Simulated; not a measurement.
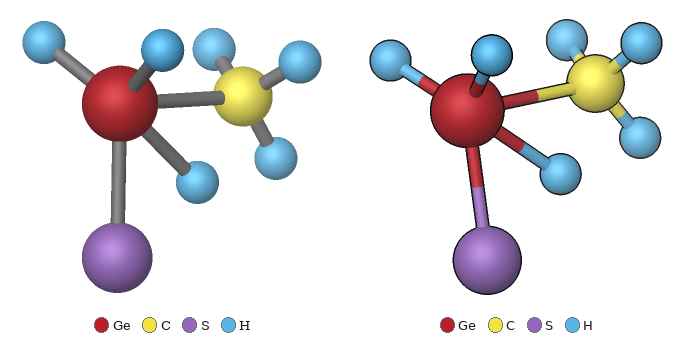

Figure made from data computed with an electronic-structure code.

The same structure drawn twice, from different directions.

Geometry: start.

Which formula does it have?

Answer. CH6GeS, 9 atoms: 1 carbon, 6 hydrogen, 1 germanium and 1 sulfur.

Count the bonded pairs by element.

Answer. 3 Ge–H, 3 C–H, 1 C–Ge, 1 Ge–S. Sticks follow a distance rule.

Time and hardware: the PBE0-D4/def2-SVP run behind this (9 atoms in its input) took 72 s on 4 threads of Arm Neoverse N1. The host was shared, so the time is rough. The program was a development build.
